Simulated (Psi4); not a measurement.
# CPO− (SMILES [O-]C#P), step by step

We compute a structure relaxation (PBE0/cc-pVDZ), then vibrational wavenumbers, then the energy (CCSD(T)/cc-pVDZ) of CPO−. 

Program for the calculation: Psi4 1.11.

**1. The structure to begin with**

CPO−: 3 atoms, total charge -1, spin state singlet. SMILES: `[O-]C#P`. The coordinates come from a GFN2-xTB relaxation. The run starts from this shape.

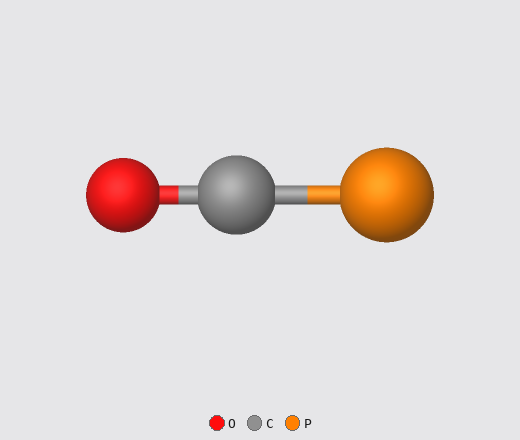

The structure, seen from a chosen angle (oxygen red, carbon grey, phosphorus orange).

**2. A geometry optimisation at PBE0/cc-pVDZ (density fitting) (run 1)**

input.inp reads:

```
memory 1600 MB

molecule geom {
  -1 1
  O      1.46877073     1.75302334     1.00021314
  C      0.14458295     0.17120919     0.09856811
  P     -1.61335368    -1.92421363    -1.09878126
  units au
  symmetry c1
}

set globals {
  basis        cc-pVDZ
  geom_maxiter 60
}

result = optimize("pbe0")
print_variables()
```

The run is started by

```bash
$ psi4 -i input.inp -o input.out -n 1
```

input.out:

```text
[...]
  Running in c1 symmetry.
[...]
  Nuclear repulsion =   74.376985864542007
[...]
  Multiplicity = 1
[...]
  Nalpha       = 15
  Nbeta        = 15
[...]
    Number of basis functions: 46
[...]
   @DF-RKS iter   1:  -454.24035437917644   -2.78250e-01   1.36776e-02 DIIS/ADIIS
[...]
   @DF-RKS iter   8:  -454.46234963056133    5.68434e-14   6.25278e-10 DIIS
[...]
    Orbital Energies [Eh]
    ---------------------
    Doubly Occupied:
       1A    -76.952101     2A    -19.017782     3A    -10.097034
       4A     -6.338522     5A     -4.475581     6A     -4.471635
       7A     -4.471635     8A     -0.870994     9A     -0.452819
      10A     -0.286057    11A     -0.201523    12A     -0.201523
      13A     -0.132198    14A      0.007106    15A      0.007106
[...]
  @DF-RKS Final Energy:  -454.46234963056133
   => Energetics <=
    Nuclear Repulsion Energy =             72.7594900182967308
    One-Electron Energy =                -778.5478197595447227
    Two-Electron Energy =                 279.4700485324667625
    DFT Exchange-Correlation Energy =     -28.1440684217801405
    Empirical Dispersion Energy =           0.0000000000000000
    VV10 Nonlocal Energy =                  0.0000000000000000
    Total Energy =                       -454.4623496305613344
[...]
 Multipole Moments:
 ------------------------------------------------------------------------------------
     Multipole            Electronic (a.u.)      Nuclear  (a.u.)        Total (a.u.)
 ------------------------------------------------------------------------------------
 L = 1.  Multiply by 2.5417464519 to convert [e a0] to [Debye]
 Dipole X            :          0.0000115           -0.0000209           -0.0000094
 Dipole Y            :          0.0000000           -0.0000000           -0.0000000
 Dipole Z            :          0.6551886           -1.0204778           -0.3652892
 Magnitude           :                                                    0.3652892
[...]
  -Total Gradient:
     Atom            X                  Y                   Z
    ------   -----------------  -----------------  -----------------
       1        0.000002060840     0.000000000043    -0.000119500578
       2       -0.000003579868    -0.000000000075     0.000232275034
       3        0.000001520500     0.000000000032    -0.000095204905
[...]
    Final optimized geometry and variables:
    Molecular point group: c1
    Full point group: C1
    Geometry (in Bohr), charge = -1, multiplicity = 1:
    O           -0.000047196762    -0.000000000105    -3.273845342629
    C           -0.000047196762    -0.000000000716    -1.002081743148
    P            0.000042657696     0.000000000332     2.078851695641
  Variable Map:
  ----------------------------------------------------------------------------
  "CURRENT ENERGY"              =>    -454.462349630561
  "CURRENT REFERENCE ENERGY"    =>    -454.462349630561
  "DD SOLVATION ENERGY"         =>       0.000000000000
  "DFT FUNCTIONAL TOTAL ENERGY" =>    -454.462349630561
  "DFT TOTAL ENERGY"            =>    -454.462349630561
[...]
```

The script printed:

```text
Optimizer: Optimization complete!
```

Wall time 13 s (1 thread of Intel Xeon Platinum 8375C at 2.90GHz (Ice Lake), shared host); peak memory 0.36 GiB.

Step by step:

```csv
step,energy from the first frame kept (eV),largest force (eV/Å)
0,0.0000,2.4799
1,-0.0659,0.2310
2,-0.0663,0.0600
3,-0.0664,0.0119
```

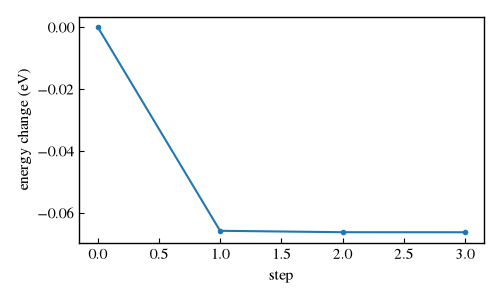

Energy along the run.

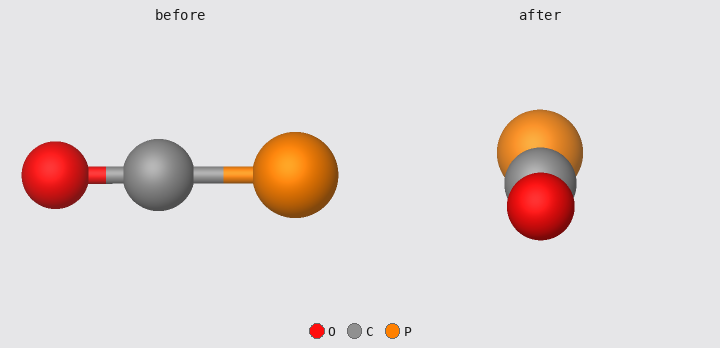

Before and after, at one scale.

After the run. Bond lengths: O1–C2 1.202 Å, C2–P3 1.630 Å. Angles: O1–C2–P3 180.0°.

**3. The harmonic vibrations at PBE0/cc-pVDZ (density fitting) (run 2)**

input.in reads:

```
memory 1600 mb

molecule geom {
  -1 1
  O      0.00000000     0.00000000    -2.54148700
  C      0.00000000     0.00000000    -0.26972250
  P      0.00000000     0.00000000     2.81120950
  units au
  symmetry c1
}

set basis cc-pVDZ
set reference rks
set t 600.0
set rotational_symmetry_number 1

energy_value, wavefunction = frequencies('pbe0', return_wfn=True)
```

The run is started by

```bash
$ psi4 input.in input.out -n 1
```

input.out, cut to the lines that bear on the results:

```text
[...]
  Running in c1 symmetry.
[...]
  Nuclear repulsion =   72.759497554770192
[...]
  Multiplicity = 1
[...]
  Nalpha       = 15
  Nbeta        = 15
[...]
    Number of basis functions: 46
[...]
   @DF-RKS iter   1:  -454.26432526221384   -3.74717e-01   1.30368e-02 ADIIS/DIIS
[...]
   @DF-RKS iter  11:  -454.46234816545780   -2.61480e-12   4.91112e-09 DIIS
[...]
    Orbital Energies [Eh]
    ---------------------
    Doubly Occupied:
       1A    -76.952081     2A    -19.017576     3A    -10.096916
       4A     -6.338548     5A     -4.475600     6A     -4.471661
       7A     -4.471661     8A     -0.870449     9A     -0.453060
      10A     -0.285816    11A     -0.201194    12A     -0.201194
      13A     -0.132195    14A      0.006997    15A      0.006997
[...]
  @DF-RKS Final Energy:  -454.46234816545780
   => Energetics <=
    Nuclear Repulsion Energy =             72.7662240832246567
    One-Electron Energy =                -778.5637268646703433
    Two-Electron Energy =                 279.4792593727096346
    DFT Exchange-Correlation Energy =     -28.1441047567217240
    Empirical Dispersion Energy =           0.0000000000000000
    VV10 Nonlocal Energy =                  0.0000000000000000
    Total Energy =                       -454.4623481654577972
[...]
 Multipole Moments:
[...]
  -Total Gradient:
     Atom            X                  Y                   Z
    ------   -----------------  -----------------  -----------------
       1        0.000000000000    -0.000000000000    -0.001069188939
       2       -0.000000000000    -0.000000000000     0.001844150346
       3       -0.000000000000    -0.000000000000    -0.000757544956
[...]
  ==> Harmonic Vibrational Analysis <==
[...]
  Freq [cm^-1]                 522.3372            522.3372            829.6385
[...]
  IR activ [km/mol]             0.5643              0.5643              0.1104
[...]
  Freq [cm^-1]                1916.0528
[...]
  IR activ [km/mol]            878.4470
[...]
  Total E_0, Enthalpy at 0 [K]                                                         -454.45371454 [Eh]
[...]
  Total H, Enthalpy at  600.00 [K]                                                     -454.44447165 [Eh]
[...]
  Total G, Gibbs energy at  600.00 [K]                                                 -454.50495752 [Eh]
[...]
```

The script printed:

```text
Warning: used thermodynamics relations inappropriate for low-frequency modes: ['522.3372' '522.3372']
```

It took 33 s on 1 thread of Intel Xeon Platinum 8375C at 2.90GHz (Ice Lake), shared host; peak memory 0.35 GiB.

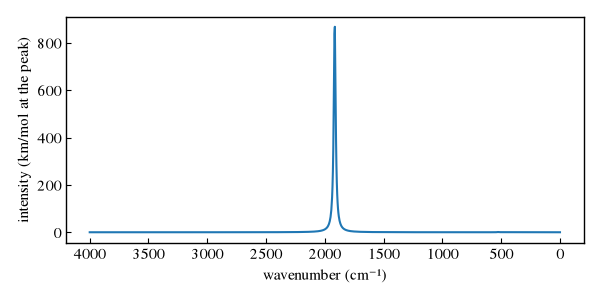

Harmonic infrared spectrum, unscaled, lines broadened by 10 cm⁻¹.

**4. The energy at CCSD(T)/cc-pVDZ (run 3)**

job.dat reads:

```
memory 1600 MB

molecule {
  -1 1
  O     -1.282605    -0.155329     1.214274
  C     -0.546684    -0.231281     0.266722
  P      0.451399    -0.334288    -1.018304
  symmetry c1
}

set {
  scf_type pk
  freeze_core true
}

energy('ccsd(t)/cc-pVDZ')
print_variables()
```

The run is started by

```bash
$ psi4 job.dat job.out -n 1
```

job.out:

```text
[...]
  Running in c1 symmetry.
[...]
  Nuclear repulsion =   72.759484677142169
[...]
  Multiplicity = 1
[...]
  Nalpha       = 15
  Nbeta        = 15
[...]
    Number of basis functions: 46
[...]
   @RHF iter   1:  -453.40496343259673   -8.77444e-01   8.04995e-03 DIIS/ADIIS
[...]
   @RHF iter  11:  -453.47568772398125   -5.96856e-12   6.48027e-09 DIIS
[...]
    Orbital Energies [Eh]
    ---------------------
    Doubly Occupied:
       1A    -79.668980     2A    -20.367456     3A    -11.139314
       4A     -7.212734     5A     -5.107886     6A     -5.104645
       7A     -5.104645     8A     -1.198513     9A     -0.680046
      10A     -0.483028    11A     -0.365368    12A     -0.365368
      13A     -0.259033    14A     -0.077755    15A     -0.077755
[...]
  @RHF Final Energy:  -453.47568772398125
   => Energetics <=
    Nuclear Repulsion Energy =             72.7594846771421686
    One-Electron Energy =                -778.0452917978191181
    Two-Electron Energy =                 251.8101193966957112
    Total Energy =                       -453.4756877239812525
[...]
 Multipole Moments:
 ------------------------------------------------------------------------------------
     Multipole            Electronic (a.u.)      Nuclear  (a.u.)        Total (a.u.)
 ------------------------------------------------------------------------------------
 L = 1.  Multiply by 2.5417464519 to convert [e a0] to [Debye]
 Dipole X            :          0.0000081           -0.0000212           -0.0000131
 Dipole Y            :          0.0000003           -0.0000008           -0.0000005
 Dipole Z            :         -0.7624776            1.0204778            0.2580001
 Magnitude           :                                                    0.2580001
[...]
      * MP2 total energy                      = -453.907962436502373
[...]
      * CCSD total energy                     = -453.911382713253317
[...]
      * CCSD(T) total energy                  = -453.933056131243234
[...]
```

Run time: 4.8 s. Hardware: 1 thread of Intel Xeon Platinum 8375C at 2.90GHz (Ice Lake), shared host; peak memory 0.29 GiB.

**5. Summary of results**

| quantity | value |
| --- | --- |
| run 1, PBE0/cc-pVDZ: total energy at the end | -454.46235 Eh |
| run 1, PBE0/cc-pVDZ: HOMO energy | 0.19 eV |
| run 1, PBE0/cc-pVDZ: LUMO energy | 6.66 eV |
| run 1, PBE0/cc-pVDZ: HOMO–LUMO gap (to an unbound level, set by the basis) | 6.47 eV |
| run 2, PBE0/cc-pVDZ: lowest harmonic wavenumber | 522 cm⁻¹ |
| run 2, PBE0/cc-pVDZ: highest harmonic wavenumber | 1916 cm⁻¹ |
| run 2, PBE0/cc-pVDZ: zero-point energy | 22.7 kJ/mol |
| run 2, PBE0/cc-pVDZ: ideal-gas entropy at 600 K (symmetry number 1 as used) | 63.3 cal/(mol K) |
| run 3, CCSD(T)/cc-pVDZ: total energy | -453.93306 Eh |
| run 3, CCSD(T)/cc-pVDZ: HOMO energy (Hartree–Fock orbitals) | -2.12 eV |
| run 3, CCSD(T)/cc-pVDZ: LUMO energy (Hartree–Fock orbitals) | 10.24 eV |
| run 3, CCSD(T)/cc-pVDZ: HOMO–LUMO gap (to an unbound level, set by the basis) | 12.36 eV |
| run 3, CCSD(T)/cc-pVDZ: correlation energy (7 core orbitals frozen) | -457.4 mEh |
| run 3, CCSD(T)/cc-pVDZ: (T) correction | -21.67 mEh |
| run 3, CCSD(T)/cc-pVDZ: T1 diagnostic | 0.021 |

In words: The optimisation (run 1, PBE0/cc-pVDZ) took 4 steps and changed the energy by -0.066 eV. The HOMO (run 1, PBE0/cc-pVDZ) lies at positive energy, 0.19 eV; only total energies tell whether the electron is bound. All 4 modes (run 2, PBE0/cc-pVDZ) are real, so the shape is a minimum at this level. The T1 diagnostic (run 3, CCSD(T)/cc-pVDZ) of 0.021 is above the customary mark for such species, so a single reference may not serve. The triples (run 3, CCSD(T)/cc-pVDZ) make up 4.7 % of the correlation energy.
